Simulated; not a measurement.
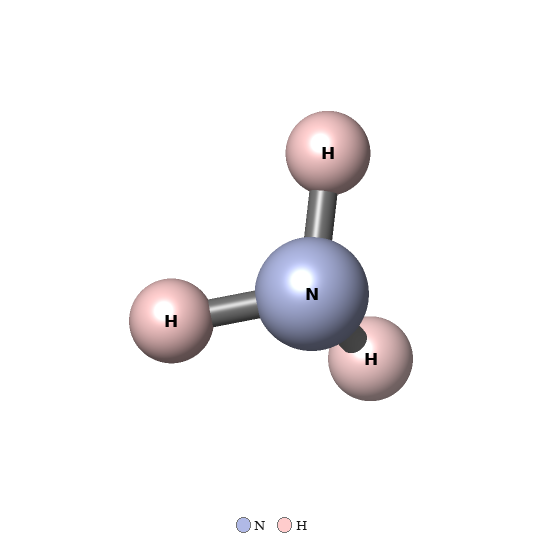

The geometry was computed by an optimisation with PBE0-D4/def2-TZVP. Method: RKS PBE0-D4/def2-TZVP.

Question: Estimate the dipole moment.

Answer: 1.69 D.

Question: Give the harmonic zero-point energy at this level.

Answer: 90.5 kJ/mol.

Time and hardware: the PBE0-D4/def2-TZVP vibrational analysis behind this (4 atoms in its input) needed 2.4 s of wall time on 2 threads of Intel Xeon 6975P-C. The host was shared, so the time is rough. The program was a development build.
